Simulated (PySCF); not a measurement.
Input

```
{"job": {"kind": "nmr", "xc": "PBE0", "basis": "pcSseg-1"}, "charge": 0, "multiplicity": 1}
B     -0.293838    -0.402412    -1.261162
N     -0.204838    -0.438562     0.399754
C      0.480832     0.720699     0.980693
H      0.260640    -1.313396     0.649148
H     -1.164826    -0.512988     0.741725
H      0.517540     0.668601     2.077684
H      1.496997     0.758583     0.570118
H     -0.053235     1.625430     0.665299
F      1.008908    -0.358805    -1.677571
F     -1.006190     0.732770    -1.540117
F     -0.943961    -1.565410    -1.574701
```

Run with:

```sh
OMP_NUM_THREADS=1 python probes_run.py task.json out
```

Geometry: PBE0-D3(BJ)/def2-SVP.

Level of theory: PBE0/pcSseg-1, SCF density, gas phase, non-relativistic in PySCF 2.14.0.

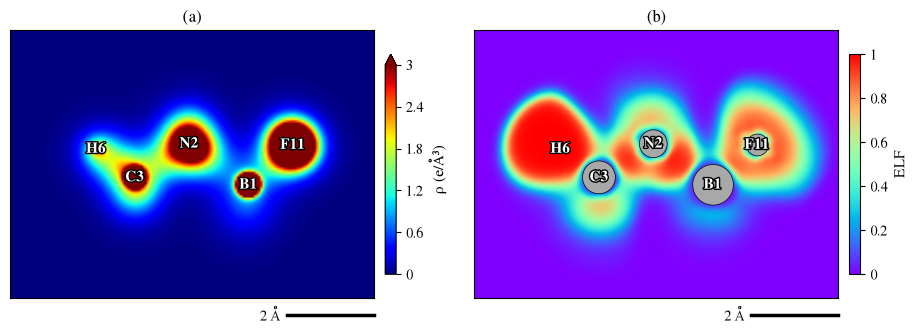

CH5BF3N (SMILES CN->B(F)(F)F). (a) electron density; (b) electron localisation function on the plane of atoms N2, C3 and H6. Grey discs cover the atomic cores in the ELF map.

Interpret the plot.

The plane passes through B, N, C, H and F nuclei.
B–F (1.37 Å): ρ is about 2 e/Å³ halfway; the ELF peaks at about 0.85 between the atoms: a polar covalent bond.
C–N (1.47 Å): ρ is about 1.9 e/Å³ halfway; the ELF peaks at about 0.95 between the atoms: a covalent bond.
B–N (1.66 Å): ρ is about 1.2 e/Å³ halfway; the ELF peaks at about 0.95 between the atoms: a shared but strongly polarised pair.
C–H (1.10 Å): the density is about 2 e/Å³ at the midpoint; the ELF climbs to about 1 towards the hydrogen, as it does in any bond to H (an ordinary covalent bond to hydrogen).
The ELF also peaks beside F11, away from the bonds: lone-pair regions.

The PBE0/pcSseg-1 NMR shielding run behind this (11 atoms in its input) took 14 s of wall time on one thread of Arm Neoverse V1, with a peak memory of 0.69 GiB. The host was shared, so the time is rough.
